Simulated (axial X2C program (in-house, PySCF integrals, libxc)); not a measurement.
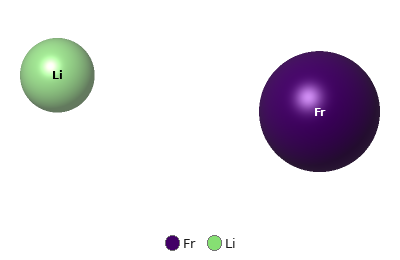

*The molecule at the reference distance of 4.170 Å.*

# Run report: FrLi⁻, relativistic diatomic calculation

System: FrLi⁻, single determinant with M_S = 1/2 and |Λ| = 0.
Method: HF, spin-free X2C-1e, Fr dyall-acv3z, Li dyall-av3z (cores contracted) (axial X2C program (in-house, PySCF integrals, libxc)).

**Input**
```
{"zs": [87, 3], "q": -1, "bas": ["dyall-acv3z", "dyall-av3z"], "levels": ["PBE0", "HF", "PBE"], "cc": true, "r0": 3.56, "thr": -2.0, "nmax": 90, "npts": 10, "nst": 2, "ntry": 6}
```

The line is the task of a batch: nuclear charges, charge, bases, the levels to run, a first guess of the distance and further settings. This report covers HF without spin-orbit coupling. The log is that of the reference distance 4.17 Å.

The run was one of a batch that the task file lists, launched with:
```bash
python <driver script> task.json out
```

**Output**
```
spin-free X2C-1e  HF
basis functions 241  fitting functions 1170  grid points 5093
iter        total energy     max residual
   1     -24266.255087392     5.23e-01
   2     -24266.285435770     5.77e-03
   3     -24266.286950793     2.23e-03
   4     -24266.287574294     1.77e-03
   5     -24266.288017996     1.60e-03
   6     -24266.288620238     1.22e-03
   7     -24266.289022255     6.64e-04
   8     -24266.289153664     3.22e-04
   9     -24266.289189235     1.29e-04
  10     -24266.289196902     7.63e-05
  11     -24266.289200153     5.40e-05
  12     -24266.289202130     3.31e-05
  13     -24266.289202698     1.64e-05
  14     -24266.289202826     7.38e-06
  15     -24266.289202864     4.19e-06
  16     -24266.289202870     1.07e-06
  17     -24266.289202870     4.41e-07
converged
one-electron -33138.52386760  Coulomb 9273.22212151  exact exchange -434.10862034  xc functional 0.00000000  nuclear repulsion 33.12116356
correlated 11  virtual 305  natural virtual 89  E(MP2) -0.160231600  MP2 remainder -0.007447598
iter   CCSD correlation   residual
   1     -0.166405415   1.55e-01
   2     -0.175040993   9.54e-02
   3     -0.176999239   5.27e-02
   4     -0.177844065   2.88e-02
   5     -0.178644926   1.55e-02
   6     -0.178831719   7.43e-03
   7     -0.178894228   4.21e-03
   8     -0.178902536   2.18e-03
   9     -0.178911214   1.22e-03
  10     -0.178916978   5.28e-04
  11     -0.178919720   2.12e-04
  12     -0.178920573   9.62e-05
  13     -0.178921672   4.99e-05
  14     -0.178922655   2.99e-05
  15     -0.178923455   1.84e-05
  16     -0.178923787   1.11e-05
  17     -0.178923967   7.18e-06
  18     -0.178924093   4.53e-06
  19     -0.178924129   2.42e-06
  20     -0.178924145   1.38e-06
(T) -0.005876872071276193  T1 0.0987  D1 0.2623  max T2 0.120
```

**The points of the curve**

| R (Å) | E (hartree) | dipole (D; origin at the first atom, positive when the second is positive) | highest filled (eV) | lowest empty (eV) |
| --- | --- | --- | --- | --- |
| 3.920 | −24266.287073 | −5.80 | −0.61 | 1.12 |
| 4.045 | −24266.288301 | −6.49 | −0.64 | 1.12 |
| 4.170 | −24266.289203 | −7.14 | −0.68 | 1.11 |
| 4.316 | −24266.289911 | −7.85 | −0.71 | 1.11 |
| 4.462 | −24266.290317 | −8.54 | −0.75 | 1.11 |

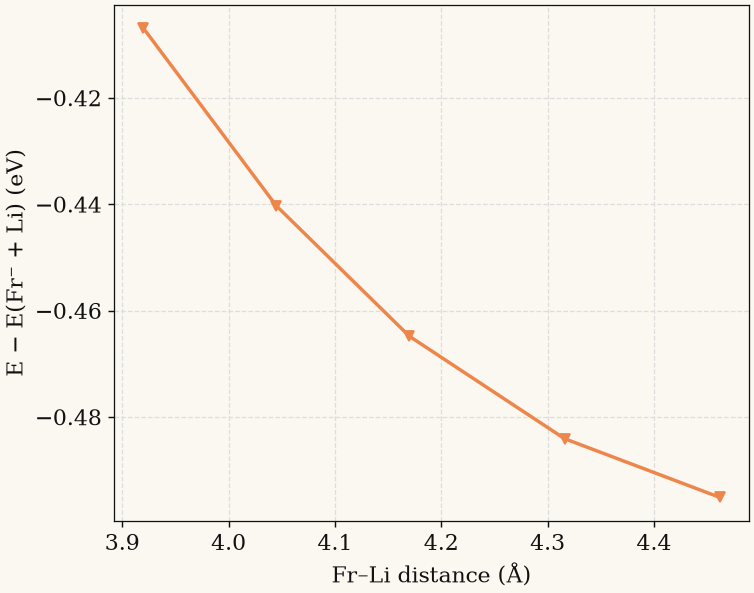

*Energy at 5 bond lengths, for one set of occupations held fixed; the line joins the points.*

The lowest point is at 4.46 Å, the end of the range, so no minimum is bracketed. The lowest point lies 0.50 eV below Fr⁻ + Li.

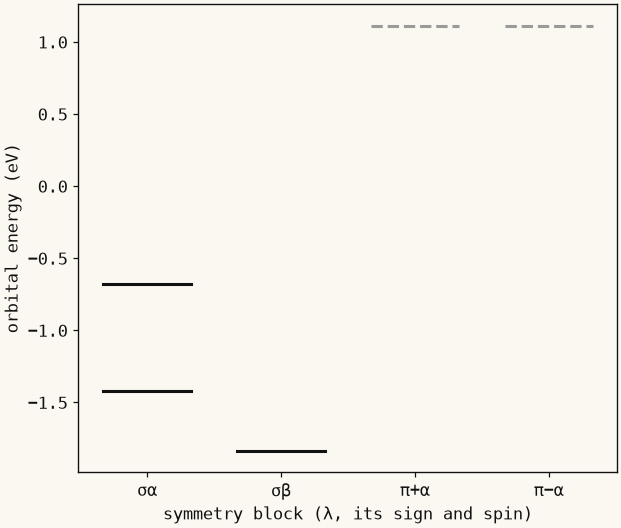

*Orbital energies near the frontier at 4.17 Å, filled (solid) and empty (dashed); a label such as π−α means λ = −1 and α spin.*

The highest filled orbital (σα; 42 % Fr s, 37 % Fr p) lies at −0.68 eV, the lowest empty one (π−α; 100 % Fr p) at 1.11 eV.

**Key numbers**

- outcome: converged
- largest ⟨S²⟩ along the curve: 1.27
- hardware: 1 thread of Intel Xeon @ 2.50GHz (Skylake/Cascade Lake), 64 GiB of memory available, shared host
- wall time: 5.4 s

**Remarks**

Hartree–Fock lacks correlation, so it usually binds too weakly. ⟨S²⟩ reaches 1.27 where a pure state of this multiplicity has 0.75, so the determinant is spin-contaminated. Limits: 5 of the 10 points asked for were kept.
